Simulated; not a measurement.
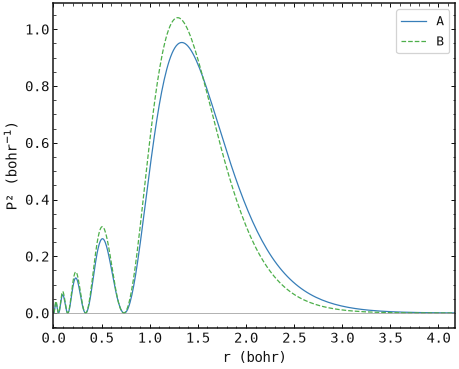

Two charge states of rutherfordium were computed: Rf⁴⁺ in [Rn] 5f14; Rf⁶⁺ in [Rn] 5f12 (5f5/2: 6, 5f7/2: 6). The calculation used the in-house radial solver at this level: Dirac Kohn-Sham, PBE, spin-unpolarised, spherical densities, point nucleus.

The plot shows P² of the 6p3/2 orbital in both runs (large components where relativistic).

> Assign A and B.

A is Rf⁴⁺ in [Rn] 5f14 (⟨r⟩ = 1.49 bohr, eigenvalue −66.7 eV); B is Rf⁶⁺ in [Rn] 5f12 (5f5/2: 6, 5f7/2: 6) (⟨r⟩ = 1.41 bohr, eigenvalue −99.1 eV). Fewer electrons screen less, so the orbital shrinks.

Timing: of two timed runs behind this, the shorter took 0.2 s of wall time and the longer 0.21 s, on one thread (processor not recorded).
